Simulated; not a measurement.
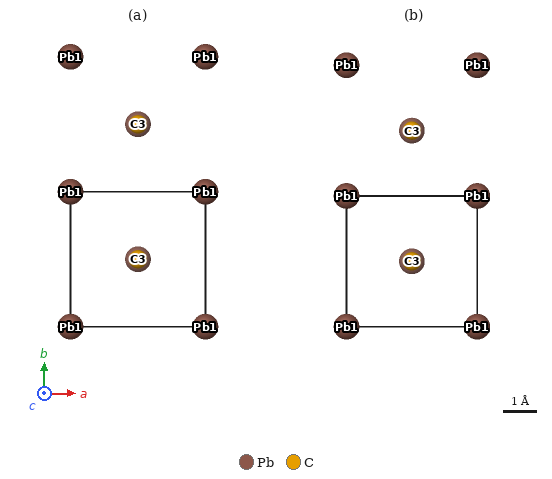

The structure of a crystal of PbC$_{2}$ (a generated structure, set up in I4/mmm) before (left) and after (right) a relaxation, at one scale.

Style: ball-and-stick. Shown: the conventional cell (2 times the calculation's cell), repeated 1 × 2 × 1 with one cell outlined, along the c axis. Lengths and directions refer to the drawn axes.

Case: relaxed at 5 GPa.

Method: DFT PBE, scalar-relativistic, plane waves, PAW. Set-up: plane-wave cutoff 420 eV; k-point mesh 10 × 10 × 10; occupations fixed; target pressure 5 GPa; no spin polarisation; cell and atoms relaxed; force threshold 0.001 eV/Å; at most 60 steps.

> Describe what moved and what it gained.

The energy rises by 21.7 meV per atom in 7 accepted moves (10 points after the start). With the target pressure of 5 GPa, the enthalpy E + pV changes by −25.0 meV per atom. The largest force component goes from 0.00013 to 0.00015 eV/Å. The pressure goes from 0.00 to 5.00 GPa. The line search rejected the trial step at point 4 of the run. At 2 points the geometry stayed and the basis and grid were re-selected for the new cell (energy shift of 1.3 meV per atom at most each time). The largest moves relative to the cell, 0.009 Å, are those of C atoms. Pb stays in place. Cell: a = b 4.132 → 4.003 Å (−3.1 %), c 6.753 → 6.635 Å (−1.7 %). Volume −7.8 %. Near-neighbour distances that change, for instance: C–Pb 2.742 → 2.685 Å. The space group stays I4/mmm (No. 139). The run took roughly 40 core-seconds on a shared host.
